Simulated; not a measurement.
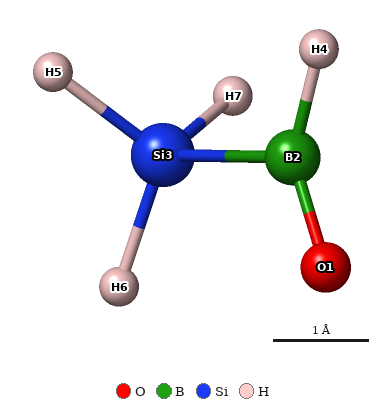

*The structure as given in the input (ball-and-stick view, seen at a tilt; atoms are numbered from 1 in the order of the input).*

**Molecular dynamics of BSiH$_{4}$O (part 1 of 2)**

The run: molecular dynamics of BSiH$_{4}$O, multiplicity 2. Method and program: UKS PBE-D4/def2-SVP.

It belongs to a series of runs on one base structure; here: dynamics from the start. Figures and captions count atoms from 1; the log counts them from 0 in places.

## Input
```yaml
crystal:
  periodic: [false, false, false]
  atoms:
    - { symbol: O, position_ang: [-1.320884, -1.221362, 1.146625] }
    - { symbol: B, position_ang: [-0.489259, -1.160177, 0.199604] }
    - { symbol: Si, position_ang: [0.319822, 0.775325, -0.111535] }
    - { symbol: H, position_ang: [-0.034375, -1.975319, -0.603592] }
    - { symbol: H, position_ang: [1.817524, 0.633666, -0.148733] }
    - { symbol: H, position_ang: [-0.106675, 1.719008, 0.972061] }
    - { symbol: H, position_ang: [-0.186153, 1.228868, -1.454429] }
magnetization:
  spin_polarized: true
  initial_magnetization: 1
basis:
  gaussian: { orbitals: def2-SVP }
hamiltonian:
  xc: pbe
  dispersion: d4
md:
  timestep: 0.5
  n_steps: 100
  ensemble: nve
  temperature: 1000.0
  initial_velocities: maxwell_boltzmann
  seed: 277084
```

Command:
```bash
dft run input.yaml --threads 1 --pin off --max-ram 2048MiB --backend cpu --events-out ev --progress --plain --runs-dir out
```

## Output
```
Engine: dft, aarch64-unknown-linux-gnu
Functional definition: PBE
  parameter kappa = 0.804
  parameter beta = 0.06672455060314922
  exchange = pbe_x(kappa = kappa, mu = beta*pi^2/3)
  correlation = pbe_c(beta = beta)
725 factors; their error is unknown
mean field evaluation 1: about -10648.0988 eV, gradient 3.5e1 eV
mean field evaluation 2: about -10591.2966 eV, gradient 1.1e2 eV
mean field evaluation 4: about -10652.9042 eV, gradient 9.9e0 eV
mean field evaluation 8: about -10653.3680 eV, gradient 1.2e-1 eV
mean field evaluation 16: about -10653.3247 eV, gradient 1.2e-4 eV
mean field -10653.32474243 eV, -391.5024632016 hartree, gradient 1.5e-5 eV, S^2 0.753451; 0 other end points of the search recorded, 0 dependent functions left out
the calculation of the forces begins
reference -10653.32477358 eV, -391.5024643462 hartree; 16, 15 occupied and 50, 51 virtual orbitals, 725 factors
md step     0: t =     0.00 fs  T =  1000.0 K  F+E_penalty+E_count = -10653.42385089 eV  E_kin = 0.646300 eV  conserved = -10652.77755089 eV  (28 SCF iters)
these checks for a lower state are left out or cut short: starts, cluster_reference, orbital_swaps, neighbouring_geometries, increment
725 factors; their error is unknown
mean field -10653.31626995 eV, -391.5021518436 hartree, gradient 2.6e-5 eV, S^2 0.753451; 0 other end points of the search recorded, 0 dependent functions left out
the calculation of the forces begins
reference -10653.31630118 eV, -391.5021529912 hartree; 16, 15 occupied and 50, 51 virtual orbitals, 725 factors
md step     1: t =     0.50 fs  T =   987.2 K  F+E_penalty+E_count = -10653.41549429 eV  E_kin = 0.638011 eV  conserved = -10652.77748293 eV  (29 SCF iters, 3 dispersion substeps)
[... from here on the SCF iterations and repeated set-up lines of each step are left out, up to the last step ...]
md step     2: t =     1.00 fs  T =   950.0 K  F+E_penalty+E_count = -10653.39125573 eV  E_kin = 0.613982 eV  conserved = -10652.77727366 eV  (29 SCF iters, 3 dispersion substeps)
md step     3: t =     1.50 fs  T =   893.5 K  F+E_penalty+E_count = -10653.35442669 eV  E_kin = 0.577465 eV  conserved = -10652.77696124 eV  (30 SCF iters, 3 dispersion substeps)
md step     4: t =     2.00 fs  T =   825.2 K  F+E_penalty+E_count = -10653.30990171 eV  E_kin = 0.533301 eV  conserved = -10652.77660079 eV  (30 SCF iters, 3 dispersion substeps)
md step     5: t =     2.50 fs  T =   753.6 K  F+E_penalty+E_count = -10653.26332126 eV  E_kin = 0.487066 eV  conserved = -10652.77625499 eV  (30 SCF iters, 3 dispersion substeps)
md step     6: t =     3.00 fs  T =   687.2 K  F+E_penalty+E_count = -10653.22009760 eV  E_kin = 0.444116 eV  conserved = -10652.77598192 eV  (30 SCF iters, 3 dispersion substeps)
md step     7: t =     3.50 fs  T =   632.4 K  F+E_penalty+E_count = -10653.18451878 eV  E_kin = 0.408697 eV  conserved = -10652.77582138 eV  (30 SCF iters, 3 dispersion substeps)
md step     8: t =     4.00 fs  T =   593.1 K  F+E_penalty+E_count = -10653.15912740 eV  E_kin = 0.383340 eV  conserved = -10652.77578731 eV  (31 SCF iters, 3 dispersion substeps)
md step     9: t =     4.50 fs  T =   570.4 K  F+E_penalty+E_count = -10653.14449326 eV  E_kin = 0.368625 eV  conserved = -10652.77586793 eV  (30 SCF iters, 3 dispersion substeps)
md step    10: t =     5.00 fs  T =   562.2 K  F+E_penalty+E_count = -10653.13938096 eV  E_kin = 0.363348 eV  conserved = -10652.77603308 eV  (30 SCF iters, 3 dispersion substeps)
md step    11: t =     5.50 fs  T =   564.7 K  F+E_penalty+E_count = -10653.14120530 eV  E_kin = 0.364961 eV  conserved = -10652.77624473 eV  (31 SCF iters, 3 dispersion substeps)
md step    12: t =     6.00 fs  T =   572.7 K  F+E_penalty+E_count = -10653.14662046 eV  E_kin = 0.370155 eV  conserved = -10652.77646537 eV  (31 SCF iters, 3 dispersion substeps)
md step    13: t =     6.50 fs  T =   580.9 K  F+E_penalty+E_count = -10653.15211434 eV  E_kin = 0.375452 eV  conserved = -10652.77666281 eV  (30 SCF iters, 3 dispersion substeps)
md step    14: t =     7.00 fs  T =   584.4 K  F+E_penalty+E_count = -10653.15453323 eV  E_kin = 0.377723 eV  conserved = -10652.77681049 eV  (30 SCF iters, 3 dispersion substeps)
md step    15: t =     7.50 fs  T =   579.6 K  F+E_penalty+E_count = -10653.15151383 eV  E_kin = 0.374626 eV  conserved = -10652.77688815 eV  (31 SCF iters, 3 dispersion substeps)
md step    16: t =     8.00 fs  T =   564.6 K  F+E_penalty+E_count = -10653.14180638 eV  E_kin = 0.364923 eV  conserved = -10652.77688371 eV  (30 SCF iters, 3 dispersion substeps)
md step    17: t =     8.50 fs  T =   539.5 K  F+E_penalty+E_count = -10653.12545933 eV  E_kin = 0.348660 eV  conserved = -10652.77679959 eV  (30 SCF iters, 3 dispersion substeps)
md step    18: t =     9.00 fs  T =   506.2 K  F+E_penalty+E_count = -10653.10380333 eV  E_kin = 0.327154 eV  conserved = -10652.77664900 eV  (29 SCF iters, 3 dispersion substeps)
md step    19: t =     9.50 fs  T =   468.4 K  F+E_penalty+E_count = -10653.07921846 eV  E_kin = 0.302758 eV  conserved = -10652.77646011 eV  (31 SCF iters, 3 dispersion substeps)
md step    20: t =    10.00 fs  T =   430.8 K  F+E_penalty+E_count = -10653.05468515 eV  E_kin = 0.278417 eV  conserved = -10652.77626803 eV  (32 SCF iters, 3 dispersion substeps)
md step    21: t =    10.50 fs  T =   397.8 K  F+E_penalty+E_count = -10653.03322445 eV  E_kin = 0.257116 eV  conserved = -10652.77610815 eV  (32 SCF iters, 3 dispersion substeps)
md step    22: t =    11.00 fs  T =   373.4 K  F+E_penalty+E_count = -10653.01735475 eV  E_kin = 0.241350 eV  conserved = -10652.77600476 eV  (31 SCF iters, 3 dispersion substeps)
md step    23: t =    11.50 fs  T =   360.1 K  F+E_penalty+E_count = -10653.00869750 eV  E_kin = 0.232727 eV  conserved = -10652.77597029 eV  (32 SCF iters, 3 dispersion substeps)
md step    24: t =    12.00 fs  T =   358.6 K  F+E_penalty+E_count = -10653.00777394 eV  E_kin = 0.231767 eV  conserved = -10652.77600648 eV  (32 SCF iters, 3 dispersion substeps)
md step    25: t =    12.50 fs  T =   368.1 K  F+E_penalty+E_count = -10653.01397785 eV  E_kin = 0.237871 eV  conserved = -10652.77610692 eV  (31 SCF iters, 3 dispersion substeps)
md step    26: t =    13.00 fs  T =   385.9 K  F+E_penalty+E_count = -10653.02568386 eV  E_kin = 0.249426 eV  conserved = -10652.77625836 eV  (32 SCF iters, 3 dispersion substeps)
md step    27: t =    13.50 fs  T =   408.5 K  F+E_penalty+E_count = -10653.04046810 eV  E_kin = 0.264028 eV  conserved = -10652.77644046 eV  (32 SCF iters, 3 dispersion substeps)
md step    28: t =    14.00 fs  T =   431.4 K  F+E_penalty+E_count = -10653.05544028 eV  E_kin = 0.278814 eV  conserved = -10652.77662625 eV  (32 SCF iters, 3 dispersion substeps)
md step    29: t =    14.50 fs  T =   450.1 K  F+E_penalty+E_count = -10653.06767612 eV  E_kin = 0.290892 eV  conserved = -10652.77678403 eV  (31 SCF iters, 3 dispersion substeps)
md step    30: t =    15.00 fs  T =   460.8 K  F+E_penalty+E_count = -10653.07470767 eV  E_kin = 0.297824 eV  conserved = -10652.77688383 eV  (31 SCF iters, 3 dispersion substeps)
md step    31: t =    15.50 fs  T =   461.2 K  F+E_penalty+E_count = -10653.07498372 eV  E_kin = 0.298080 eV  conserved = -10652.77690324 eV  (31 SCF iters, 3 dispersion substeps)
md step    32: t =    16.00 fs  T =   450.8 K  F+E_penalty+E_count = -10653.06820437 eV  E_kin = 0.291368 eV  conserved = -10652.77683600 eV  (31 SCF iters, 3 dispersion substeps)
md step    33: t =    16.50 fs  T =   431.3 K  F+E_penalty+E_count = -10653.05542717 eV  E_kin = 0.278736 eV  conserved = -10652.77669132 eV  (31 SCF iters, 3 dispersion substeps)
md step    34: t =    17.00 fs  T =   406.0 K  F+E_penalty+E_count = -10653.03890119 eV  E_kin = 0.262403 eV  conserved = -10652.77649816 eV  (31 SCF iters, 3 dispersion substeps)
md step    35: t =    17.50 fs  T =   379.6 K  F+E_penalty+E_count = -10653.02161081 eV  E_kin = 0.245311 eV  conserved = -10652.77630017 eV  (31 SCF iters, 3 dispersion substeps)
md step    36: t =    18.00 fs  T =   356.6 K  F+E_penalty+E_count = -10653.00660285 eV  E_kin = 0.230457 eV  conserved = -10652.77614595 eV  (31 SCF iters, 3 dispersion substeps)
md step    37: t =    18.50 fs  T =   340.7 K  F+E_penalty+E_count = -10652.99624649 eV  E_kin = 0.220171 eV  conserved = -10652.77607513 eV  (30 SCF iters, 3 dispersion substeps)
md step    38: t =    19.00 fs  T =   333.5 K  F+E_penalty+E_count = -10652.99163171 eV  E_kin = 0.215526 eV  conserved = -10652.77610524 eV  (31 SCF iters, 3 dispersion substeps)
md step    39: t =    19.50 fs  T =   334.3 K  F+E_penalty+E_count = -10652.99230003 eV  E_kin = 0.216074 eV  conserved = -10652.77622611 eV  (30 SCF iters, 3 dispersion substeps)
md step    40: t =    20.00 fs  T =   340.4 K  F+E_penalty+E_count = -10652.99640312 eV  E_kin = 0.220001 eV  conserved = -10652.77640240 eV  (31 SCF iters, 3 dispersion substeps)
md step    41: t =    20.50 fs  T =   347.6 K  F+E_penalty+E_count = -10653.00124564 eV  E_kin = 0.224662 eV  conserved = -10652.77658410 eV  (31 SCF iters, 3 dispersion substeps)
md step    42: t =    21.00 fs  T =   351.7 K  F+E_penalty+E_count = -10653.00404492 eV  E_kin = 0.227321 eV  conserved = -10652.77672342 eV  (31 SCF iters, 3 dispersion substeps)
md step    43: t =    21.50 fs  T =   349.5 K  F+E_penalty+E_count = -10653.00267161 eV  E_kin = 0.225885 eV  conserved = -10652.77678627 eV  (31 SCF iters, 3 dispersion substeps)
md step    44: t =    22.00 fs  T =   339.5 K  F+E_penalty+E_count = -10652.99616788 eV  E_kin = 0.219405 eV  conserved = -10652.77676322 eV  (32 SCF iters, 3 dispersion substeps)
md step    45: t =    22.50 fs  T =   322.2 K  F+E_penalty+E_count = -10652.98489882 eV  E_kin = 0.208228 eV  conserved = -10652.77667079 eV  (31 SCF iters, 3 dispersion substeps)
md step    46: t =    23.00 fs  T =   299.8 K  F+E_penalty+E_count = -10652.97030934 eV  E_kin = 0.193767 eV  conserved = -10652.77654265 eV  (32 SCF iters, 3 dispersion substeps)
md step    47: t =    23.50 fs  T =   275.4 K  F+E_penalty+E_count = -10652.95439360 eV  E_kin = 0.177973 eV  conserved = -10652.77642096 eV  (31 SCF iters, 3 dispersion substeps)
md step    48: t =    24.00 fs  T =   251.8 K  F+E_penalty+E_count = -10652.93906998 eV  E_kin = 0.162734 eV  conserved = -10652.77633580 eV  (31 SCF iters, 3 dispersion substeps)
md step    49: t =    24.50 fs  T =   231.2 K  F+E_penalty+E_count = -10652.92572693 eV  E_kin = 0.149433 eV  conserved = -10652.77629373 eV  (31 SCF iters, 3 dispersion substeps)
md step    50: t =    25.00 fs  T =   214.8 K  F+E_penalty+E_count = -10652.91511094 eV  E_kin = 0.138833 eV  conserved = -10652.77627787 eV  (32 SCF iters, 3 dispersion substeps)
md step    51: t =    25.50 fs  T =   203.2 K  F+E_penalty+E_count = -10652.90756012 eV  E_kin = 0.131300 eV  conserved = -10652.77626047 eV  (32 SCF iters, 3 dispersion substeps)
md step    52: t =    26.00 fs  T =   196.8 K  F+E_penalty+E_count = -10652.90340877 eV  E_kin = 0.127189 eV  conserved = -10652.77622016 eV  (32 SCF iters, 3 dispersion substeps)
md step    53: t =    26.50 fs  T =   196.7 K  F+E_penalty+E_count = -10652.90331081 eV  E_kin = 0.127158 eV  conserved = -10652.77615257 eV  (32 SCF iters, 3 dispersion substeps)
md step    54: t =    27.00 fs  T =   204.6 K  F+E_penalty+E_count = -10652.90829910 eV  E_kin = 0.132224 eV  conserved = -10652.77607463 eV  (32 SCF iters, 3 dispersion substeps)
md step    55: t =    27.50 fs  T =   222.1 K  F+E_penalty+E_count = -10652.91953099 eV  E_kin = 0.143513 eV  conserved = -10652.77601768 eV  (32 SCF iters, 3 dispersion substeps)
md step    56: t =    28.00 fs  T =   250.4 K  F+E_penalty+E_count = -10652.93782069 eV  E_kin = 0.161806 eV  conserved = -10652.77601468 eV  (32 SCF iters, 3 dispersion substeps)
md step    57: t =    28.50 fs  T =   289.4 K  F+E_penalty+E_count = -10652.96314494 eV  E_kin = 0.187057 eV  conserved = -10652.77608764 eV  (30 SCF iters, 3 dispersion substeps)
md step    58: t =    29.00 fs  T =   337.4 K  F+E_penalty+E_count = -10652.99431644 eV  E_kin = 0.218078 eV  conserved = -10652.77623886 eV  (31 SCF iters, 3 dispersion substeps)
md step    59: t =    29.50 fs  T =   390.7 K  F+E_penalty+E_count = -10653.02896251 eV  E_kin = 0.252515 eV  conserved = -10652.77644792 eV  (31 SCF iters, 3 dispersion substeps)
md step    60: t =    30.00 fs  T =   444.3 K  F+E_penalty+E_count = -10653.06384824 eV  E_kin = 0.287173 eV  conserved = -10652.77667572 eV  (32 SCF iters, 3 dispersion substeps)
md step    61: t =    30.50 fs  T =   493.0 K  F+E_penalty+E_count = -10653.09547599 eV  E_kin = 0.318601 eV  conserved = -10652.77687499 eV  (32 SCF iters, 3 dispersion substeps)
md step    62: t =    31.00 fs  T =   532.0 K  F+E_penalty+E_count = -10653.12080936 eV  E_kin = 0.343805 eV  conserved = -10652.77700434 eV  (32 SCF iters, 3 dispersion substeps)
md step    63: t =    31.50 fs  T =   558.4 K  F+E_penalty+E_count = -10653.13792607 eV  E_kin = 0.360892 eV  conserved = -10652.77703443 eV  (32 SCF iters, 3 dispersion substeps)
md step    64: t =    32.00 fs  T =   571.7 K  F+E_penalty+E_count = -10653.14644523 eV  E_kin = 0.369484 eV  conserved = -10652.77696082 eV  (32 SCF iters, 3 dispersion substeps)
md step    65: t =    32.50 fs  T =   573.7 K  F+E_penalty+E_count = -10653.14759375 eV  E_kin = 0.370791 eV  conserved = -10652.77680227 eV  (32 SCF iters, 3 dispersion substeps)
md step    66: t =    33.00 fs  T =   568.3 K  F+E_penalty+E_count = -10653.14389595 eV  E_kin = 0.367296 eV  conserved = -10652.77660043 eV  (32 SCF iters, 3 dispersion substeps)
md step    67: t =    33.50 fs  T =   560.3 K  F+E_penalty+E_count = -10653.13854241 eV  E_kin = 0.362138 eV  conserved = -10652.77640460 eV  (31 SCF iters, 3 dispersion substeps)
md step    68: t =    34.00 fs  T =   554.5 K  F+E_penalty+E_count = -10653.13462907 eV  E_kin = 0.358371 eV  conserved = -10652.77625833 eV  (31 SCF iters, 3 dispersion substeps)
md step    69: t =    34.50 fs  T =   554.4 K  F+E_penalty+E_count = -10653.13449150 eV  E_kin = 0.358307 eV  conserved = -10652.77618478 eV  (30 SCF iters, 3 dispersion substeps)
md step    70: t =    35.00 fs  T =   561.9 K  F+E_penalty+E_count = -10653.13933949 eV  E_kin = 0.363157 eV  conserved = -10652.77618290 eV  (31 SCF iters, 3 dispersion substeps)
md step    71: t =    35.50 fs  T =   577.2 K  F+E_penalty+E_count = -10653.14925668 eV  E_kin = 0.373023 eV  conserved = -10652.77623356 eV  (31 SCF iters, 3 dispersion substeps)
md step    72: t =    36.00 fs  T =   599.0 K  F+E_penalty+E_count = -10653.16347378 eV  E_kin = 0.387161 eV  conserved = -10652.77631262 eV  (31 SCF iters, 3 dispersion substeps)
md step    73: t =    36.50 fs  T =   625.6 K  F+E_penalty+E_count = -10653.18072666 eV  E_kin = 0.404325 eV  conserved = -10652.77640216 eV  (31 SCF iters, 3 dispersion substeps)
md step    74: t =    37.00 fs  T =   654.6 K  F+E_penalty+E_count = -10653.19953599 eV  E_kin = 0.423042 eV  conserved = -10652.77649373 eV  (31 SCF iters, 3 dispersion substeps)
md step    75: t =    37.50 fs  T =   683.5 K  F+E_penalty+E_count = -10653.21835452 eV  E_kin = 0.441771 eV  conserved = -10652.77658401 eV  (31 SCF iters, 3 dispersion substeps)
md step    76: t =    38.00 fs  T =   710.1 K  F+E_penalty+E_count = -10653.23563694 eV  E_kin = 0.458967 eV  conserved = -10652.77666983 eV  (31 SCF iters, 3 dispersion substeps)
md step    77: t =    38.50 fs  T =   732.1 K  F+E_penalty+E_count = -10653.24991506 eV  E_kin = 0.473173 eV  conserved = -10652.77674173 eV  (30 SCF iters, 3 dispersion substeps)
md step    78: t =    39.00 fs  T =   747.6 K  F+E_penalty+E_count = -10653.25993910 eV  E_kin = 0.483149 eV  conserved = -10652.77679036 eV  (30 SCF iters, 3 dispersion substeps)
md step    79: t =    39.50 fs  T =   755.1 K  F+E_penalty+E_count = -10653.26484839 eV  E_kin = 0.488043 eV  conserved = -10652.77680537 eV  (31 SCF iters, 3 dispersion substeps)
md step    80: t =    40.00 fs  T =   754.4 K  F+E_penalty+E_count = -10653.26432817 eV  E_kin = 0.487546 eV  conserved = -10652.77678173 eV  (30 SCF iters, 3 dispersion substeps)
md step    81: t =    40.50 fs  T =   745.7 K  F+E_penalty+E_count = -10653.25868329 eV  E_kin = 0.481961 eV  conserved = -10652.77672198 eV  (31 SCF iters, 3 dispersion substeps)
md step    82: t =    41.00 fs  T =   730.6 K  F+E_penalty+E_count = -10653.24880303 eV  E_kin = 0.472169 eV  conserved = -10652.77663372 eV  (30 SCF iters, 3 dispersion substeps)
md step    83: t =    41.50 fs  T =   711.0 K  F+E_penalty+E_count = -10653.23603636 eV  E_kin = 0.459508 eV  conserved = -10652.77652856 eV  (31 SCF iters, 3 dispersion substeps)
md step    84: t =    42.00 fs  T =   689.4 K  F+E_penalty+E_count = -10653.22200971 eV  E_kin = 0.445591 eV  conserved = -10652.77641821 eV  (30 SCF iters, 3 dispersion substeps)
md step    85: t =    42.50 fs  T =   668.6 K  F+E_penalty+E_count = -10653.20843113 eV  E_kin = 0.432116 eV  conserved = -10652.77631529 eV  (30 SCF iters, 3 dispersion substeps)
md step    86: t =    43.00 fs  T =   650.9 K  F+E_penalty+E_count = -10653.19689286 eV  E_kin = 0.420662 eV  conserved = -10652.77623133 eV  (30 SCF iters, 3 dispersion substeps)
md step    87: t =    43.50 fs  T =   638.2 K  F+E_penalty+E_count = -10653.18867891 eV  E_kin = 0.412500 eV  conserved = -10652.77617893 eV  (30 SCF iters, 3 dispersion substeps)
md step    88: t =    44.00 fs  T =   631.9 K  F+E_penalty+E_count = -10653.18456516 eV  E_kin = 0.408394 eV  conserved = -10652.77617132 eV  (29 SCF iters, 3 dispersion substeps)
md step    89: t =    44.50 fs  T =   631.9 K  F+E_penalty+E_count = -10653.18462462 eV  E_kin = 0.408407 eV  conserved = -10652.77621760 eV  (30 SCF iters, 3 dispersion substeps)
md step    90: t =    45.00 fs  T =   637.1 K  F+E_penalty+E_count = -10653.18809450 eV  E_kin = 0.411776 eV  conserved = -10652.77631834 eV  (30 SCF iters, 3 dispersion substeps)
md step    91: t =    45.50 fs  T =   645.1 K  F+E_penalty+E_count = -10653.19338320 eV  E_kin = 0.416923 eV  conserved = -10652.77646062 eV  (30 SCF iters, 3 dispersion substeps)
md step    92: t =    46.00 fs  T =   652.4 K  F+E_penalty+E_count = -10653.19828777 eV  E_kin = 0.421672 eV  conserved = -10652.77661544 eV  (30 SCF iters, 3 dispersion substeps)
md step    93: t =    46.50 fs  T =   655.6 K  F+E_penalty+E_count = -10653.20043920 eV  E_kin = 0.423695 eV  conserved = -10652.77674426 eV  (29 SCF iters, 3 dispersion substeps)
md step    94: t =    47.00 fs  T =   651.5 K  F+E_penalty+E_count = -10653.19789521 eV  E_kin = 0.421087 eV  conserved = -10652.77680819 eV  (29 SCF iters, 3 dispersion substeps)
md step    95: t =    47.50 fs  T =   638.9 K  F+E_penalty+E_count = -10653.18972807 eV  E_kin = 0.412947 eV  conserved = -10652.77678061 eV  (31 SCF iters, 3 dispersion substeps)
md step    96: t =    48.00 fs  T =   618.5 K  F+E_penalty+E_count = -10653.17641498 eV  E_kin = 0.399756 eV  conserved = -10652.77665922 eV  (31 SCF iters, 3 dispersion substeps)
md step    97: t =    48.50 fs  T =   593.2 K  F+E_penalty+E_count = -10653.15986359 eV  E_kin = 0.383393 eV  conserved = -10652.77647087 eV  (30 SCF iters, 3 dispersion substeps)
md step    98: t =    49.00 fs  T =   567.4 K  F+E_penalty+E_count = -10653.14300079 eV  E_kin = 0.366736 eV  conserved = -10652.77626466 eV  (31 SCF iters, 3 dispersion substeps)
md step    99: t =    49.50 fs  T =   546.0 K  F+E_penalty+E_count = -10653.12900708 eV  E_kin = 0.352906 eV  conserved = -10652.77610155 eV  (31 SCF iters, 3 dispersion substeps)
these checks for a lower state are left out or cut short: starts, cluster_reference, orbital_swaps, neighbouring_geometries, increment
725 factors; their error is unknown
mean field -10653.02034179 eV, -391.4912766841 hartree, gradient 1.7e-5 eV, S^2 0.753263; 0 other end points of the search recorded, 0 dependent functions left out
the calculation of the forces begins
reference -10653.02037255 eV, -391.4912778146 hartree; 16, 15 occupied and 50, 51 virtual orbitals, 725 factors
725 factors; their error is unknown
mean field evaluation 832: about -10653.0203 eV, gradient 1.4e-3 eV
mean field -10653.02034179 eV, -391.4912766841 hartree, gradient 1.7e-5 eV, S^2 0.753263; 1 other end points of the search recorded, 0 dependent functions left out
the calculation of the forces begins
reference -10653.02037255 eV, -391.4912778146 hartree; 16, 15 occupied and 50, 51 virtual orbitals, 725 factors
md step   100: t =    50.00 fs  T =   532.8 K  F+E_penalty+E_count = -10653.12040205 eV  E_kin = 0.344372 eV  conserved = -10652.77603007 eV  (31 SCF iters, 3 dispersion substeps)
```

Timing: the PBE-D4/def2-SVP dynamics run behind this (7 atoms in its input) needed 3.9 min of wall time on one thread of Arm Neoverse V1, with a peak memory of 0.12 GiB. The host was shared, and the program was a development build.
